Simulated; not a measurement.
**Run report: Mg4CO5, geometry relaxation (part 1 of 3)**

Mg4CO5 (slab, 10 atoms in the cell), computed with DFT PBE+D3(BJ), scalar-relativistic, plane waves, PAW, PAW set soft_1, no spin polarisation.

The input holds or restrains some coordinates. Forces given for the steps count only the free coordinates. Figures and captions count atoms from 1; the log counts them from 0 in places.

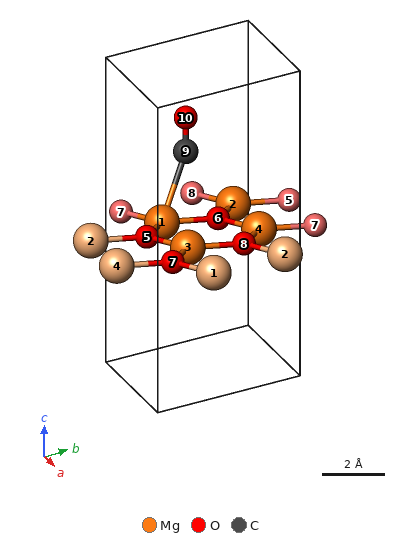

Figure 1. The input geometry (ball-and-stick view of the cell of the calculation, with the vacuum cut short, seen slightly off an axis; neighbours outside the cell are drawn fainter; atoms are numbered from 1 in the order of the input). An atom can appear more than once, as a periodic image.

## Input
```yaml
crystal:
  lattice:
    - [6.5890342344, 0.0, 0.0]
    - [-3.2945171172, 5.7062710334, 0.0]
    - [0.0, 0.0, 16.65]
  atoms:
    - { symbol: Mg, position: [0.1666666667, 0.3333333333, 0.2402402402] }
    - { symbol: Mg, position: [0.1666666667, 0.8333333333, 0.2402402402] }
    - { symbol: Mg, position: [0.6666666667, 0.3333333333, 0.2402402402] }
    - { symbol: Mg, position: [0.6666666667, 0.8333333333, 0.2402402402] }
    - { symbol: O, position: [0.3333333333, 0.1666666667, 0.2402402402] }
    - { symbol: O, position: [0.3333333333, 0.6666666667, 0.2402402402] }
    - { symbol: O, position: [0.8333333333, 0.1666666667, 0.2402402402] }
    - { symbol: O, position: [0.8333333333, 0.6666666667, 0.2402402402] }
    - { symbol: C, position: [0.1666666667, 0.5, 0.3720022724] }
    - { symbol: O, position: [0.1666666667, 0.5, 0.4410713414] }
basis:
  ecutwfc: 420
kpoints:
  mp_grid: { grid: [6, 6, 1] }
hamiltonian:
  xc: pbe
  pseudopotentials: { kind: paw, paw: { folder: soft_1 } }
  dispersion: d3bj
scf:
  occupations: { method: gaussian, width: 0.05 }
output:
  forces: true
  eigenvalues: true
relax:
  adjacent_minimum: "off"
  f_tol: 0.025
  max_steps: 16
  constraints: [{ sites: [0, 1, 2, 3, 4, 5, 6, 7] }, { sites: [8, 9], fix: xy }]
efield:
  axis: 3
  dipole_correction: true
  ramp_width: 0.04
```

Run on 1 thread of Intel Xeon @ 2.50GHz (Skylake/Cascade Lake), 32 GiB of memory available, shared host.

Launch command:
```bash
dft run input.yaml --threads 1 --pin off --max-ram 3072MiB --backend cpu --events-out ev --progress --plain --runs-dir out
```

## The program's output
```
Engine: dft, x86_64-unknown-linux-gnu
Pseudopotentials: kind: paw
Pseudopotential: Mg, paw, valence charge 10, recommended cutoff 420 eV (normal), [file]
Pseudopotential: O, paw, valence charge 6, recommended cutoff 420 eV (normal), [file]
Pseudopotential: C, paw, valence charge 4, recommended cutoff 420 eV (normal), [file]
Functional definition: PBE
  parameter kappa = 0.804
  parameter beta = 0.06672455060314922
  exchange = pbe_x(kappa = kappa, mu = beta*pi^2/3)
  correlation = pbe_c(beta = beta)
Crystal: 10 atoms, lattice volume = 626.020 Å³
Basis set: ecut = 420 eV, 12127 PW (Γ), exchange–correlation on 90×90×240 points (8 copies of the dense FFT grid, shifted against one another)
Bands: 47, of which v1, the nominal top of the filled ones, is band 37 counted from 1 (36 counted from 0)
Symmetry: 1 space group operations
Space group: P1 (ITA 1), of the structure as read, at distance tolerance 8.6e-5 Å
k-points: 20 of 36 (time reversal used)
Non-local potential: Mg, projectors of the file, l = 0: 3, l = 1: 2, l = 2: 1
Non-local potential: O, projectors of the file, l = 0: 2, l = 1: 2, l = 2: 1
Non-local potential: C, projectors of the file, l = 0: 2, l = 1: 2, l = 2: 1
PAW form: soft (Blöchl's): semilocal exchange-correlation on the pseudo side does not see the compensation charge
PAW one-centre angular grid: Mg, 110 points (default); XC on 64 Gauss nodes
PAW one-centre angular grid: O, 110 points (default); XC on 64 Gauss nodes
PAW one-centre angular grid: C, 110 points (default); XC on 64 Gauss nodes
Initial density: superposition of atomic densities (neutral atoms: chi_scale 0, normalization atom)
Initial wavefunctions: pseudopotential atomic-orbital guess
Functional: x = pbe(κ = 0.804, μ = 0.2195149727645171), c = pbe(β = 0.06672455060314922)
SCF iter   1: F=—  HF=-10803.935436 eV  |F-HF|=—  |Δ(HF+E_count)|=         —  Δρ=7.98e-2  dr2=4.68e1  ethr=3.10e-3  p=-0.000 e·Å  D=-2.96e-6 V/Å  ΔV_dip=0.00 eV  dr2_dipole=4.57e-4  V_vac-E_F(+/−)=7.82/7.82 eV  ⟨swp⟩=10.2  Hψ=4600  notcnv=0  defer=8
efield: sawtooth ramp at fractional position 0.8207 (placed from the atoms, in the widest stretch of the axis that holds none; the zero of the levels goes with the place), width 0.0400; the density the first Hamiltonian is built on has a dipole p = -0.000 e·Å; the dipole correction subtracts the counter field D = -2.96e-6 V/Å, which shifts the + side's vacuum level by +0.00 eV against the − side's; the planar-averaged density in the ramp window peaks in size at 7.4e-6 e/Å³
preconditioner: auto → Resta (q_TF=auto, 1.911 Å⁻¹)  ε∞=1.6  [insulator: Δε(μ)=6.113 eV  Ē_g=11.254 eV  σ=0.050 eV  W_gap=1.00  n_scr=70 (ndim 8)  ℏωp=8.4 eV  f_vac=0.674  D(μ)=0.00/eV (n_scr^D=0)  ε∞_Penn≈1.6  vacuum switching on, ρ_ref=9.2e-3 e/Å³]
SCF iter   2: F=—  HF=-10792.368950 eV  |F-HF|=—  |Δ(HF+E_count)|=    1.16e1  Δρ=5.42e-2  dr2=1.02e1  ethr=3.10e-3  p=-0.008 e·Å  D=-2.23e-3 V/Å  ΔV_dip=0.04 eV  dr2_dipole=1.68e-3  V_vac-E_F(+/−)=4.32/4.29 eV  ⟨swp⟩=4.2  Hψ=2189  notcnv=0  defer=91
SCF iter   3: F=—  HF=-10790.254066 eV  |F-HF|=—  |Δ(HF+E_count)|=    2.11e0  Δρ=1.27e-2  dr2=1.24e0  ethr=3.10e-3  p=-0.025 e·Å  D=-7.28e-3 V/Å  ΔV_dip=0.12 eV  dr2_dipole=1.13e-3  V_vac-E_F(+/−)=4.91/4.79 eV  ⟨swp⟩=2.8  Hψ=1639  notcnv=0  defer=94
SCF iter   4: F=—  HF=-10790.136942 eV  |F-HF|=—  |Δ(HF+E_count)|=   1.17e-1  Δρ=1.05e-2  dr2=8.15e-1  ethr=1.67e-3  p=0.050 e·Å  D=1.45e-2 V/Å  ΔV_dip=-0.24 eV  dr2_dipole=2.49e-2  V_vac-E_F(+/−)=3.79/4.03 eV  ⟨swp⟩=3.6  Hψ=1680  notcnv=0  defer=80
SCF iter   5: F=—  HF=-10789.999689 eV  |F-HF|=—  |Δ(HF+E_count)|=   1.37e-1  Δρ=3.41e-3  dr2=7.94e-2  ethr=1.10e-3  p=-0.035 e·Å  D=-1.02e-2 V/Å  ΔV_dip=0.17 eV  dr2_dipole=2.21e-4  V_vac-E_F(+/−)=3.98/3.81 eV  ⟨swp⟩=3.0  Hψ=1597  notcnv=0  defer=77
SCF iter   6: F=—  HF=-10789.981402 eV  |F-HF|=—  |Δ(HF+E_count)|=   1.83e-2  Δρ=8.54e-4  dr2=3.16e-3  ethr=1.07e-4  p=-0.043 e·Å  D=-1.25e-2 V/Å  ΔV_dip=0.21 eV  dr2_dipole=2.53e-5  V_vac-E_F(+/−)=4.04/3.83 eV  ⟨swp⟩=2.7  Hψ=1258  notcnv=0  defer=77
SCF iter   7: F=—  HF=-10789.982194 eV  |F-HF|=—  |Δ(HF+E_count)|=   7.92e-4  Δρ=4.63e-4  dr2=1.75e-3  ethr=4.27e-6  p=-0.048 e·Å  D=-1.40e-2 V/Å  ΔV_dip=0.23 eV  dr2_dipole=2.31e-6  V_vac-E_F(+/−)=4.10/3.86 eV  ⟨swp⟩=2.4  Hψ=1585  notcnv=0  defer=81
SCF iter   8: F=—  HF=-10789.982191 eV  |F-HF|=—  |Δ(HF+E_count)|=   2.73e-6  Δρ=2.65e-4  dr2=4.87e-4  ethr=2.36e-6  p=-0.046 e·Å  D=-1.34e-2 V/Å  ΔV_dip=0.22 eV  dr2_dipole=1.76e-5  V_vac-E_F(+/−)=4.08/3.85 eV  ⟨swp⟩=2.0  Hψ=1296  notcnv=0  defer=81
SCF iter   9: F=—  HF=-10789.982141 eV  |F-HF|=—  |Δ(HF+E_count)|=   5.06e-5  Δρ=6.82e-5  dr2=3.61e-5  ethr=6.58e-7  p=-0.049 e·Å  D=-1.43e-2 V/Å  ΔV_dip=0.24 eV  dr2_dipole=2.44e-7  V_vac-E_F(+/−)=4.08/3.84 eV  ⟨swp⟩=2.0  Hψ=1279  notcnv=0  defer=81
SCF iter  10: F=-10789.982139 eV  HF=-10789.982142 eV  |F-HF|=2.46e-6  |Δ(HF+E_count)|=   1.42e-6  Δρ=2.70e-5  dr2=3.72e-6  ethr=2.11e-8  p=-0.050 e·Å  D=-1.44e-2 V/Å  ΔV_dip=0.24 eV  dr2_dipole=7.91e-10  V_vac-E_F(+/−)=4.07/3.83 eV  ⟨swp⟩=18.3  Hψ=5589  notcnv=0
SCF 1 converged in 10 iterations: F = -10789.982139 eV  dr2 = 3.72e-6
  greatest PAW one-centre occupation: 1.000 electrons in one spin orbital (limit 2), on the Mg atom at site 3 (counted from 0), in its partial waves of l = 1
relax step   1: F+E_penalty+E_count = -10789.98213947 eV  Δ(F+E_penalty+E_count) = +0.000e0 eV  max|allowed force component| = 1.833e0 eV/Å  Δτ_max = 0.0000 Å  (10 SCF iters, dr2 threshold 1.56e-5 eV, accepted)
Initial density: handed on by an earlier stage of this run
Initial wavefunctions: those handed on with the density
iter 1 solved again at ethr=4.18e-4 eV; its pass at ethr=3.10e-3 eV (dr2=3.09e-1 eV) is discarded
SCF iter   1: F=—  HF=-10790.161989 eV  |F-HF|=—  |Δ(HF+E_count)|=         —  Δρ=1.33e-2  dr2=3.15e-1  ethr=4.18e-4  p=-0.050 e·Å  D=-1.44e-2 V/Å  ΔV_dip=0.24 eV  dr2_dipole=6.67e-5  V_vac-E_F(+/−)=4.09/3.85 eV  ⟨swp⟩=1.1  Hψ=3697  notcnv=0  defer=61
efield: sawtooth ramp at fractional position 0.8207 (handed on by an earlier solve), width 0.0400; the density the first Hamiltonian is built on has a dipole p = -0.050 e·Å; the dipole correction subtracts the counter field D = -1.44e-2 V/Å, which shifts the + side's vacuum level by +0.24 eV against the − side's; the planar-averaged density in the ramp window peaks in size at 7.7e-6 e/Å³
preconditioner: auto → Resta (q_TF=auto, 1.911 Å⁻¹)  ε∞=1.8  [insulator: Δε(μ)=3.218 eV  Ē_g=10.488 eV  σ=0.050 eV  W_gap=1.00  n_scr=70 (ndim 8)  ℏωp=9.4 eV  f_vac=0.722  D(μ)=0.00/eV (n_scr^D=0)  ε∞_Penn≈1.8  vacuum switching on, ρ_ref=8.0e-3 e/Å³]
SCF iter   2: F=—  HF=-10790.137746 eV  |F-HF|=—  |Δ(HF+E_count)|=   2.42e-2  Δρ=7.03e-3  dr2=1.02e-1  ethr=4.18e-4  p=-0.046 e·Å  D=-1.33e-2 V/Å  ΔV_dip=0.22 eV  dr2_dipole=1.29e-3  V_vac-E_F(+/−)=4.09/3.87 eV  ⟨swp⟩=2.0  Hψ=1383  notcnv=0  defer=61
SCF iter   3: F=—  HF=-10790.137812 eV  |F-HF|=—  |Δ(HF+E_count)|=   6.60e-5  Δρ=4.02e-3  dr2=6.49e-2  ethr=1.38e-4  p=-0.003 e·Å  D=-9.18e-4 V/Å  ΔV_dip=0.02 eV  dr2_dipole=8.59e-4  V_vac-E_F(+/−)=3.96/3.94 eV  ⟨swp⟩=3.0  Hψ=1450  notcnv=0  defer=67
SCF iter   4: F=—  HF=-10790.127193 eV  |F-HF|=—  |Δ(HF+E_count)|=   1.06e-2  Δρ=3.78e-4  dr2=4.71e-4  ethr=8.77e-5  p=-0.016 e·Å  D=-4.55e-3 V/Å  ΔV_dip=0.08 eV  dr2_dipole=1.67e-9  V_vac-E_F(+/−)=3.99/3.91 eV  ⟨swp⟩=2.0  Hψ=1571  notcnv=0  defer=72
SCF iter   5: F=—  HF=-10790.127207 eV  |F-HF|=—  |Δ(HF+E_count)|=   1.33e-5  Δρ=2.02e-4  dr2=1.93e-4  ethr=6.37e-7  p=-0.016 e·Å  D=-4.49e-3 V/Å  ΔV_dip=0.07 eV  dr2_dipole=1.23e-6  V_vac-E_F(+/−)=3.98/3.91 eV  ⟨swp⟩=2.0  Hψ=1264  notcnv=0  defer=72
SCF iter   6: F=-10790.127179 eV  HF=-10790.127188 eV  |F-HF|=8.46e-6  |Δ(HF+E_count)|=   1.86e-5  Δρ=7.61e-5  dr2=2.44e-5  ethr=1.35e-7  p=-0.016 e·Å  D=-4.49e-3 V/Å  ΔV_dip=0.07 eV  dr2_dipole=8.24e-7  V_vac-E_F(+/−)=3.99/3.91 eV  ⟨swp⟩=12.0  Hψ=4620  notcnv=0
SCF 2 converged in 6 iterations: F = -10790.127179 eV  dr2 = 2.44e-5
relax step   2: F+E_penalty+E_count = -10790.12717948 eV  Δ(F+E_penalty+E_count) = -1.450e-1 eV  max|allowed force component| = 7.617e-1 eV/Å  Δτ_max = 0.1906 Å  (6 SCF iters, dr2 threshold 1.00e-4 eV, accepted)
iter 1 solved again at ethr=4.65e-4 eV; its pass at ethr=3.10e-3 eV (dr2=3.44e-1 eV) is discarded
SCF iter   1: F=—  HF=-10790.256353 eV  |F-HF|=—  |Δ(HF+E_count)|=         —  Δρ=1.39e-2  dr2=3.46e-1  ethr=4.65e-4  p=-0.016 e·Å  D=-4.49e-3 V/Å  ΔV_dip=0.07 eV  dr2_dipole=3.55e-5  V_vac-E_F(+/−)=3.99/3.91 eV  ⟨swp⟩=1.5  Hψ=3445  notcnv=0  defer=78
efield: sawtooth ramp at fractional position 0.8207 (handed on by an earlier solve), width 0.0400; the density the first Hamiltonian is built on has a dipole p = -0.016 e·Å; the dipole correction subtracts the counter field D = -4.49e-3 V/Å, which shifts the + side's vacuum level by +0.07 eV against the − side's; the planar-averaged density in the ramp window peaks in size at 7.6e-6 e/Å³
preconditioner: auto → Resta (q_TF=auto, 1.911 Å⁻¹)  ε∞=1.8  [insulator: Δε(μ)=3.212 eV  Ē_g=10.443 eV  σ=0.050 eV  W_gap=1.00  n_scr=70 (ndim 8)  ℏωp=9.4 eV  f_vac=0.719  D(μ)=0.00/eV (n_scr^D=0)  ε∞_Penn≈1.8  vacuum switching on, ρ_ref=7.9e-3 e/Å³]
SCF iter   2: F=—  HF=-10790.230230 eV  |F-HF|=—  |Δ(HF+E_count)|=   2.61e-2  Δρ=7.37e-3  dr2=1.15e-1  ethr=4.65e-4  p=-0.025 e·Å  D=-7.17e-3 V/Å  ΔV_dip=0.12 eV  dr2_dipole=1.45e-3  V_vac-E_F(+/−)=4.04/3.92 eV  ⟨swp⟩=2.0  Hψ=1347  notcnv=0  defer=78
SCF iter   3: F=—  HF=-10790.227991 eV  |F-HF|=—  |Δ(HF+E_count)|=   2.24e-3  Δρ=4.16e-3  dr2=6.42e-2  ethr=1.56e-4  p=0.019 e·Å  D=5.53e-3 V/Å  ΔV_dip=-0.09 eV  dr2_dipole=7.86e-4  V_vac-E_F(+/−)=3.89/3.98 eV  ⟨swp⟩=3.0  Hψ=1677  notcnv=0  defer=90
SCF iter   4: F=—  HF=-10790.218222 eV  |F-HF|=—  |Δ(HF+E_count)|=   9.77e-3  Δρ=3.28e-4  dr2=3.32e-4  ethr=8.67e-5  p=0.007 e·Å  D=2.13e-3 V/Å  ΔV_dip=-0.04 eV  dr2_dipole=2.13e-7  V_vac-E_F(+/−)=3.92/3.96 eV  ⟨swp⟩=2.0  Hψ=1344  notcnv=0  defer=90
SCF iter   5: F=—  HF=-10790.218136 eV  |F-HF|=—  |Δ(HF+E_count)|=   8.59e-5  Δρ=1.93e-4  dr2=1.76e-4  ethr=4.48e-7  p=0.007 e·Å  D=2.06e-3 V/Å  ΔV_dip=-0.03 eV  dr2_dipole=4.49e-7  V_vac-E_F(+/−)=3.92/3.95 eV  ⟨swp⟩=2.0  Hψ=1327  notcnv=0  defer=90
SCF iter   6: F=-10790.218110 eV  HF=-10790.218112 eV  |F-HF|=2.11e-6  |Δ(HF+E_count)|=   2.40e-5  Δρ=4.60e-5  dr2=7.77e-6  ethr=4.90e-8  p=0.007 e·Å  D=1.91e-3 V/Å  ΔV_dip=-0.03 eV  dr2_dipole=1.37e-8  V_vac-E_F(+/−)=3.92/3.96 eV  ⟨swp⟩=12.3  Hψ=4922  notcnv=0
SCF 3 converged in 6 iterations: F = -10790.218110 eV  dr2 = 7.77e-6
relax step   3: F+E_penalty+E_count = -10790.21810979 eV  Δ(F+E_penalty+E_count) = -9.093e-2 eV  max|allowed force component| = 1.897e-1 eV/Å  Δτ_max = 0.1955 Å  (6 SCF iters, dr2 threshold 3.63e-5 eV, accepted)
iter 1 solved again at ethr=4.77e-4 eV; its pass at ethr=3.10e-3 eV (dr2=3.53e-1 eV) is discarded
SCF iter   1: F=—  HF=-10790.303176 eV  |F-HF|=—  |Δ(HF+E_count)|=         —  Δρ=1.41e-2  dr2=3.62e-1  ethr=4.77e-4  p=0.007 e·Å  D=1.91e-3 V/Å  ΔV_dip=-0.03 eV  dr2_dipole=2.89e-4  V_vac-E_F(+/−)=3.92/3.95 eV  ⟨swp⟩=1.0  Hψ=3618  notcnv=0  defer=71
efield: sawtooth ramp at fractional position 0.8207 (handed on by an earlier solve), width 0.0400; the density the first Hamiltonian is built on has a dipole p = 0.007 e·Å; the dipole correction subtracts the counter field D = 1.91e-3 V/Å, which shifts the + side's vacuum level by -0.03 eV against the − side's; the planar-averaged density in the ramp window peaks in size at 7.6e-6 e/Å³
preconditioner: auto → Resta (q_TF=auto, 1.911 Å⁻¹)  ε∞=1.8  [insulator: Δε(μ)=3.180 eV  Ē_g=10.400 eV  σ=0.050 eV  W_gap=1.00  n_scr=70 (ndim 8)  ℏωp=9.4 eV  f_vac=0.716  D(μ)=0.00/eV (n_scr^D=0)  ε∞_Penn≈1.8  vacuum switching on, ρ_ref=7.8e-3 e/Å³]
SCF iter   2: F=—  HF=-10790.277435 eV  |F-HF|=—  |Δ(HF+E_count)|=   2.57e-2  Δρ=7.56e-3  dr2=1.29e-1  ethr=4.77e-4  p=-0.014 e·Å  D=-3.91e-3 V/Å  ΔV_dip=0.07 eV  dr2_dipole=1.64e-3  V_vac-E_F(+/−)=4.01/3.94 eV  ⟨swp⟩=2.0  Hψ=1377  notcnv=0  defer=71
SCF iter   3: F=—  HF=-10790.274761 eV  |F-HF|=—  |Δ(HF+E_count)|=   2.67e-3  Δρ=4.43e-3  dr2=7.60e-2  ethr=1.74e-4  p=0.034 e·Å  D=9.69e-3 V/Å  ΔV_dip=-0.16 eV  dr2_dipole=9.44e-4  V_vac-E_F(+/−)=3.85/4.01 eV  ⟨swp⟩=3.0  Hψ=1668  notcnv=0  defer=90
SCF iter   4: F=—  HF=-10790.262599 eV  |F-HF|=—  |Δ(HF+E_count)|=   1.22e-2  Δρ=3.24e-4  dr2=3.51e-4  ethr=1.03e-4  p=0.020 e·Å  D=5.89e-3 V/Å  ΔV_dip=-0.10 eV  dr2_dipole=2.43e-6  V_vac-E_F(+/−)=3.89/3.99 eV  ⟨swp⟩=2.0  Hψ=1350  notcnv=0  defer=90
SCF iter   5: F=—  HF=-10790.262525 eV  |F-HF|=—  |Δ(HF+E_count)|=   7.38e-5  Δρ=1.86e-4  dr2=1.72e-4  ethr=4.74e-7  p=0.019 e·Å  D=5.55e-3 V/Å  ΔV_dip=-0.09 eV  dr2_dipole=5.09e-8  V_vac-E_F(+/−)=3.89/3.98 eV  ⟨swp⟩=2.0  Hψ=1448  notcnv=0  defer=90
SCF iter   6: F=—  HF=-10790.262495 eV  |F-HF|=—  |Δ(HF+E_count)|=   2.98e-5  Δρ=4.83e-5  dr2=1.16e-5  ethr=2.32e-7  p=0.019 e·Å  D=5.44e-3 V/Å  ΔV_dip=-0.09 eV  dr2_dipole=9.69e-8  V_vac-E_F(+/−)=3.89/3.99 eV  ⟨swp⟩=2.0  Hψ=1198  notcnv=0  defer=90
SCF iter   7: F=-10790.262495 eV  HF=-10790.262495 eV  |F-HF|=1.13e-8  |Δ(HF+E_count)|=   7.89e-7  Δρ=1.27e-5  dr2=5.74e-7  ethr=3.04e-9  p=0.019 e·Å  D=5.49e-3 V/Å  ΔV_dip=-0.09 eV  dr2_dipole=9.55e-11  V_vac-E_F(+/−)=3.89/3.98 eV  ⟨swp⟩=13.9  Hψ=4543  notcnv=0
SCF 4 converged in 7 iterations: F = -10790.262495 eV  dr2 = 5.74e-7
```

Cost: the PBE+D3(BJ) relaxation behind this (10 atoms in its input) took 5.7 min of wall time on one thread of Intel Xeon Platinum 8259CL (Skylake/Cascade Lake). The machine was shared, so the time is rough. The program was a development build.
